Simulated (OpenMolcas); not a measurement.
**Run report: BF3, geometry relaxation (part 1 of 4)**

The run: geometry relaxation of BF3, SMILES FB(F)F. Method and program: CASSCF/cc-pVDZ-DK, DKH2 (OpenMolcas 26.06).

The geometry comes from this level: PBE0-D4/def2-TZVP.

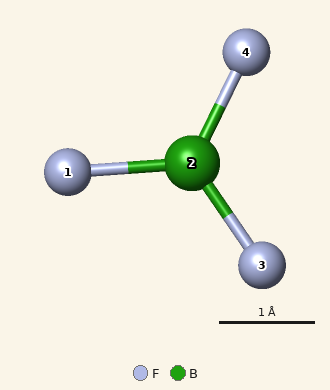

Fig. 1: The starting structure (ball-and-stick view, seen on its broad side; atoms are numbered from 1 in the order of the input). Bond lengths as drawn: B–F 1.31 Å.

## Input
```
&GATEWAY
 Coord
 4
 bohr
 F      1.02776535     0.39824088     2.21906759
 B      0.00003779     0.00000000     0.00001890
 F     -0.50109868    -2.31209881    -0.73627509
 F     -0.52672336     1.91385793    -1.48279250
 Basis=cc-pVDZ-DK
 Group=NoSym
>>> COPY $CurrDir/step2.RasOrb $Project.RasOrb
>>> EXPORT MOLCAS_MAXITER=40
>>> Do While

&SEWARD
 Relativistic=R02E00

&RASSCF
 FileOrb=$Project.RasOrb
 Spin=1
 Nactel=4 0 0
 Inactive=14
 Ras2=4
 OrbListing=Nothing

&SLAPAF
>>> EndDo
```

Launch command:
```bash
export MOLCAS_MEM=1860
pymolcas step15.inp > step15.log
```

## Log
```
--- Start Module: gateway ---

                                              &GATEWAY

                       available to each process: 1.9 GB of memory, 1 thread

++    Symmetry information:
      ---------------------

                    Character Table for C1

                             E
                    a        1  x, y, xy, Rz, z, xz, Ry, yz, Rx, I
--

++    Basis set information:
      ----------------------

      Basis set label: F.CC-PVDZ-DK.........

      Electronic valence basis set:
      ------------------
      Associated Effective Charge   9.000000 au
      Associated Actual Charge      9.000000 au
      Nuclear Model: Point charge

      Shell  nPrim  nBasis  Cartesian Spherical Contaminant
         s       9       3        X
         p       4       2        X
         d       1       1                 X

      Basis set label: B.CC-PVDZ-DK.........

      Electronic valence basis set:
      ------------------
      Associated Effective Charge   5.000000 au
      Associated Actual Charge      5.000000 au
      Nuclear Model: Point charge

      Shell  nPrim  nBasis  Cartesian Spherical Contaminant
         s       9       3        X
         p       4       2        X
         d       1       1                 X

      Basis set label: F.CC-PVDZ-DK.........

      Electronic valence basis set:
      ------------------
      Associated Effective Charge   9.000000 au
      Associated Actual Charge      9.000000 au
      Nuclear Model: Point charge

      Shell  nPrim  nBasis  Cartesian Spherical Contaminant
         s       9       3        X
         p       4       2        X
         d       1       1                 X
--

++    Molecular structure info:
      -------------------------

                    ************************************************
                    **** Cartesian Coordinates / bohr, angstrom ****
                    ************************************************

     Center  Label                x              y              z                     x              y              z
        1      F1               1.027765       0.398241       2.219068              0.543870       0.210740       1.174280
        2      B2               0.000038       0.000000       0.000019              0.000020       0.000000       0.000010
        3      F3              -0.501099      -2.312099      -0.736275             -0.265170      -1.223510      -0.389620
        4      F4              -0.526723       1.913858      -1.482792             -0.278730       1.012770      -0.784660

                    ***************************************
                    *    InterNuclear Distances / bohr    *
                    ***************************************

               1 F1            2 B2            3 F3            4 F4
    1 F1       0.000000
    2 B2       2.477700        0.000000
    3 F3       4.291552        2.477714        0.000000
    4 F4       4.291538        2.477712        4.291463        0.000000

                    *******************************************
                    *    InterNuclear Distances / angstrom    *
                    *******************************************

               1 F1            2 B2            3 F3            4 F4
    1 F1       0.000000
    2 B2       1.311142        0.000000
    3 F3       2.270991        1.311150        0.000000
    4 F4       2.270984        1.311149        2.270944        0.000000

                    **************************************
                    *    Valence Bond Angles / degree    *
                    **************************************
                          Atom centers                 Phi
                      1 F1       2 B2       3 F3       120.00
                      1 F1       2 B2       4 F4       120.00
                      3 F3       2 B2       4 F4       120.00
--

            Nuclear Potential Energy            111.10914636 au

--- Stop Module: gateway /rc=_RC_ALL_IS_WELL_ ---

>>> COPY step2.RasOrb step15.RasOrb

>>> EXPORT MOLCAS_MAXITER = 40

--- Start Module: seward ---

                                              &SEWARD

                       available to each process: 1.9 GB of memory, 1 thread

               SEWARD will generate:
                  Multipole Moment integrals up to order  2
                  Kinetic Energy integrals
                  Nuclear Attraction integrals (point charge)
                  One-Electron Hamiltonian integrals
                  Velocity integrals
                  Relativistic Douglas-Kroll-Hess integrals:
                    - Parametrization         : EXP
                    - DKH order of Hamiltonian: 2
                    - DKH order of Properties : 0
                         - multipole moment operators
                         - electric potential operators
                         - contact operators
                  Orbital angular momentum around ( -0.0000   0.0000   0.0000 )
                  Velocity quadrupole around ( -0.0000   0.0000   0.0000 )
                  Two-Electron Repulsion integrals

                   Integrals are discarded if absolute value <: 1.00E-14
                   Integral cutoff threshold is set to       <: 1.00E-16

            Nuclear Potential Energy            111.10914636 au

      Basis set specifications :
      Symmetry species         a
      Basis functions           56

--- Stop Module: seward /rc=_RC_ALL_IS_WELL_ ---

--- Start Module: rasscf ---

                                              &RASSCF

                       available to each process: 1.9 GB of memory, 1 thread

      Header of the ONEINT file:
      --------------------------

      OrdInt status: non-squared

      Cartesian coordinates in angstrom:
      -----------------------------------------------------
      No.  Label        X            Y            Z
      -----------------------------------------------------
       1   F1         0.54387000   0.21074000   1.17428000
       2   B2         0.00002000   0.00000000   0.00001000
       3   F3        -0.26517000  -1.22351000  -0.38962000
       4   F4        -0.27873000   1.01277000  -0.78466000
      -----------------------------------------------------
      Nuclear repulsion energy =  111.10914636

++    Wave function specifications:
      -----------------------------

      Number of closed shell electrons          28
      Number of electrons in active shells       4
      Max number of holes in RAS1 space          0
      Max nr of electrons in RAS3 space          0
      Number of inactive orbitals               14
      Number of active orbitals                  4
      Number of secondary orbitals              38
      Spin quantum number                      0.0
      State symmetry                             1
--

++    Orbital specifications:
      -----------------------

      Symmetry species                           1
                                                 a
      Frozen orbitals                            0
      Inactive orbitals                         14
      Active orbitals                            4
      RAS1 orbitals                              0
      RAS2 orbitals                              4
      RAS3 orbitals                              0
      Secondary orbitals                        38
      Deleted orbitals                           0
      Number of basis functions                 56
--

++    CI expansion specifications:
      ----------------------------

      Number of CSFs                            20
      Number of spin combinations               21
      Number of determinants                    36
      Number of root(s) required                 1
      Root chosen for geometry opt.              1
      CI root used                               1

      highest root included in the CI            1
      max. size of the explicit Hamiltonian     20
--

++    Optimization specifications:
      ----------------------------

      RASSCF algorithm: Conventional
      Maximum number of macro iterations       200
      Maximum number of SX iterations          100
      Threshold for RASSCF energy            1.000E-08
      Threshold for max MO rotation          1.000E-01
      Threshold for max BLB element          1.000E-04
      Level shift parameter                  5.000E-01
      Make Quasi-Newton update
--

      The MO-coefficients are taken from the file:
      step15.RasOrb
      Title: RASSCF average (pseudo-natural) orbitals

      Total molecular charge    0.00

      ************************************************************************************************************************
      *                                            Wave function control section                                             *
      ************************************************************************************************************************

                                         RASSCF iterations: Energy and convergence statistics
                                         ----------------------------------------------------

          iter iter root      energy       change     param      element    value   shift minimum  type update hh:mm:ss
 Nr of preliminary CI iterations:   1
        1   1    4    1  -323.51768723    0.00E+00  -6.03E-06   12  18 1 -2.42E-06   0.00   0.00    SX    NO    0:00:00
        2   1    4    1  -323.51768723   -6.11E-11  -3.41E-06   12  18 1 -1.11E-06   0.00   0.00    SX    NO    0:00:00
        3   1    3    1  -323.51768723   -1.14E-11  -2.31E-06   13  36 1 -6.58E-07   0.00   0.00    SX    NO    0:00:00
        4   1    3    1  -323.51768723   -3.52E-12  -1.60E-06    9  37 1  3.44E-07   0.00   0.00    SX    NO    0:00:00
      Convergence after  4 iterations
        5   1    3    1  -323.51768723   -1.02E-12  -1.60E-06   13  36 1 -2.30E-07   0.00   0.00    SX    NO    0:00:00

      ************************************************************************************************************************
                                                      Wave function printout:
                       occupation of active orbitals, and spin coupling of open shells (u,d: Spin up or down)
      ************************************************************************************************************************

      Note: transformation to natural orbitals
      has been made, which may change the order of the CSFs.

      printout of CI-coefficients larger than  0.05 for root  1
      energy=    -323.517687
      conf/sym  1111     Coeff  Weight
             1  2200  -0.99144 0.98295
             8  2002   0.06970 0.00486
            10  udud   0.06069 0.00368
            12  0220   0.06675 0.00446
            15  uudd  -0.06079 0.00369

      Natural orbitals and occupation numbers for root  1
      sym 1:   1.983163   1.982526   0.016685   0.017626

      ************************************************************************************************************************
      *                                                    Final results                                                     *
      ************************************************************************************************************************

++    Final optimization conditions:
      ------------------------------

      Average CI energy                            -323.51768723
      RASSCF energy for state  1                   -323.51768723
      Super-CI energy                                -0.00000000
      RASSCF energy change                           -0.00000000
      Max change in MO coefficients              -4.026E-06
      Max non-diagonal density matrix element    -1.601E-06
      Maximum BLB matrix element                 -2.305E-07
      (orbital pair  13,  36 in symmetry   1)
      Norm of electronic gradient            9.120E-07
--

      Final state energy(ies):
      ------------------------

::    RASSCF root number  1 Total energy:   -323.51768723
      Von Neumann Entropy (Root   1) =  0.14241

      Mulliken population analysis for root number:  1
      -----------------------------------------------

++    Molecular charges:
      ------------------

      Mulliken charges per centre
      ---------------------------

                F1      B2      F3      F4
      Total    9.1985  4.4556  9.1985  9.1474

      N-E     -0.1985  0.5444 -0.1985 -0.1474

      Total electronic charge=   32.000000

      Total            charge=   -0.000000
--

      Expectation values of various properties for root number:  1
      -----------------------------------------------------------

++    Molecular properties:
      ---------------------

      Charge (e):
                      =   -0.0000
      Dipole Moment (debye):
      Origin of the operator (angstrom)=   -0.0000    0.0000    0.0000
                   X= -4.7454E-02               Y=  1.7310E-01               Z= -1.3402E-01           Total=  2.2400E-01
      Quadrupole Moment (debye*angstrom):
      Origin of the operator (angstrom)=   -0.0000    0.0000    0.0000
                  XX= -1.8222E+01              XY= -3.3958E-01              XZ= -1.6208E+00              YY= -2.1695E+01
                  YZ= -6.4905E-02              ZZ= -2.1059E+01
      In traceless form (debye*angstrom)
                  XX=  3.1549E+00              XY= -5.0937E-01              XZ= -2.4312E+00              YY= -2.0542E+00
                  YZ= -9.7357E-02              ZZ= -1.1007E+00
--

      Average orbitals are written to the RASORB file
      Natural orbitals for root   1 are written to the RASORB.1 file
      Spin density orbitals for root   1 are written to the SPDORB.1 file

--- Stop Module: rasscf /rc=_RC_ALL_IS_WELL_ ---

--- Start Module: slapaf ---

                                              &SLAPAF

                       available to each process: 1.9 GB of memory, 1 thread

--- Stop Module: slapaf /rc=_RC_INVOKED_OTHER_MODULE_ ---

--- Start Module: alaska ---

                                              &ALASKA

                       available to each process: 1.9 GB of memory, 1 thread

                     Threshold for contributions to the gradient: 1.000E-07

                    ********************************************
                    * Symmetry Adapted Cartesian Displacements *
                    ********************************************

           Irreducible representation : a
           Basis function(s) of irrep: x, y, xy, Rz, z, xz, Ry, yz, Rx, I

 Basis Label        Type   Center Phase
   1   F1           x         1     1
   2   F1           y         1     1
   3   F1           z         1     1
   4   B2           x         2     1
   5   B2           y         2     1
   6   B2           z         2     1
   7   F3           x         3     1
   8   F3           y         3     1
   9   F3           z         3     1
  10   F4           x         4     1
  11   F4           y         4     1
  12   F4           z         4     1

                     No automatic utilization of translational and rotational invariance of the energy is employed.

 Conventional ERI gradients!

 **************************************************
 *              Molecular gradients               *
 **************************************************

  Irreducible representation: a
 ------------------------------------------------------------------------------------------
                              X                       Y                       Z
```

Run time: the OpenMolcas run behind this (4 atoms in its input) took 12 s (wall time) on one thread of Intel Xeon 6975P-C (Granite Rapids). The host was shared with other jobs.
